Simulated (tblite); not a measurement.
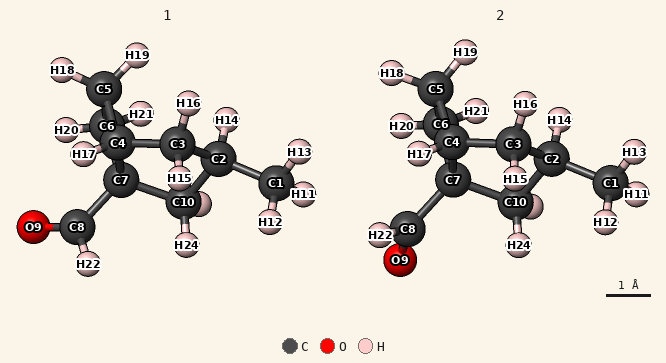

Two geometries of C$_{9}$H$_{14}$O, drawn at one scale. One is the start of a relaxation, the other its converged end. Style: ball-and-stick. Shown at a tilt.

The calculation used GFN2-xTB geometry optimisation, gas phase in tblite 0.8.0. 

Q: Which of the two is the end point?

A: Structure 1 is the relaxed one. An H atom moves most after the best rigid fit: 1.17 Å. Largest moves by element: H 1.17 Å, O 1.15 Å, C 0.09 Å. Some distances before and after: C–C 1.562 → 1.491 Å, C–O 1.230 → 1.200 Å, C–C 1.510 → 1.533 Å, C–C 1.560 → 1.538 Å. Bond angles that change, for instance: C–C–C 118.0° → 113.2°, C–C–H 114.8° → 112.3°. Among other motions, torsion angles change about C–C by about 70°. Over 128 geometry steps the energy falls by 0.247 eV. Cost: 1.2 s on 1 thread of Arm Neoverse V1, with other jobs on the host.
